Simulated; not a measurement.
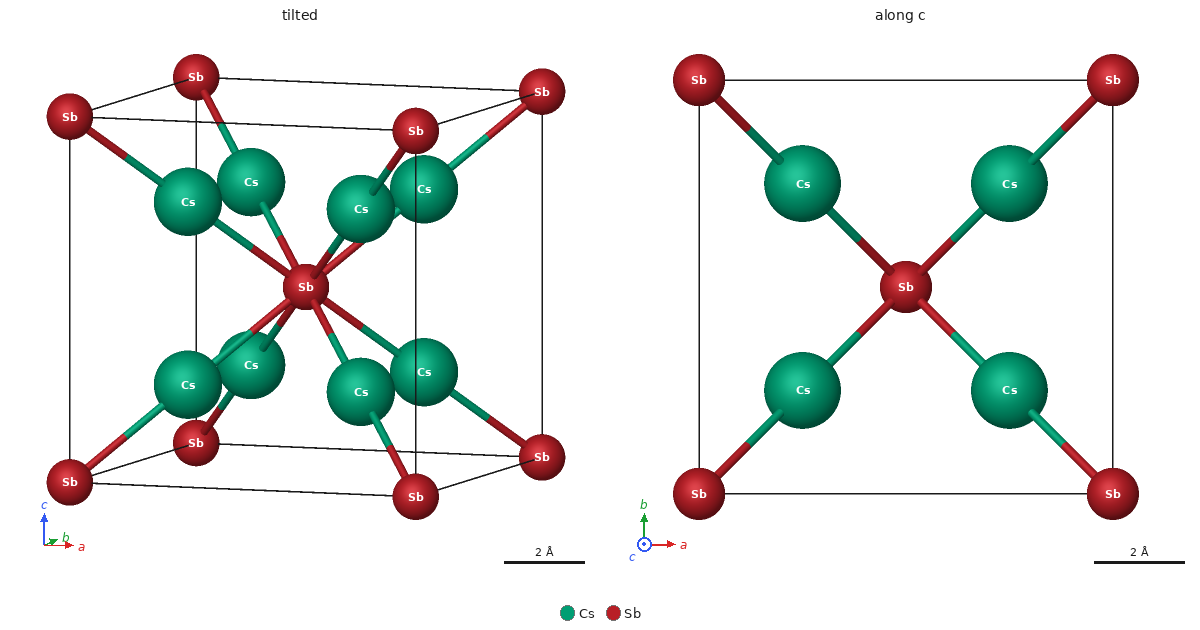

This ball-and-stick model is shown slightly off an axis and along the c axis. The lines enclose the conventional unit cell; boundary atoms appear with their images.

Cs$_{4}$Sb, space group Im-3m (No. 229), a = 9.211 Å, b = 9.211 Å, c = 9.211 Å, α = 90.00°, β = 90.00°, γ = 90.00°. It goes back to a structure type filled with these elements by a generator (whether the compound takes this form wasn't checked). Earlier steps of the study may have refined or changed the cell and positions. A calculation with the program used it as input.

This one geometry was computed with an electronic-structure code (DFT, plane waves, PAW) at four levels of theory: PBEsol, r2SCAN, PBE and PBE with spin-orbit coupling.

How does the band gap change with the level of theory?

Answer. All levels give a metal.

Collect the results in a table.

Answer.
| level | cutoff (eV) | k-mesh of the run's cell | gap (eV) | pressure (GPa) |
| --- | --- | --- | --- | --- |
| PBEsol | 420 | 6×6×6 | metal | -0.4 |
| r2SCAN | 500 | 6×6×6 | metal | -0.1 |
| PBE | 420 | 6×6×6 | metal | 0.0 |
| PBE with spin-orbit coupling | 420 | 6×6×6 | metal | 0.0 |

Gaps are taken on the k-mesh, the band path or extra points of each run.

Wall time of the runs with 5 atoms in the input: PBEsol single point, 74 s; PBE single point, 76 s; r2SCAN single point, 2 min; PBE single point with spin-orbit coupling, 5.9 min. They ran on one thread of Arm Neoverse V2. This isn't a like-for-like benchmark. The hosts were shared, so the times are rough. The program was a development build.
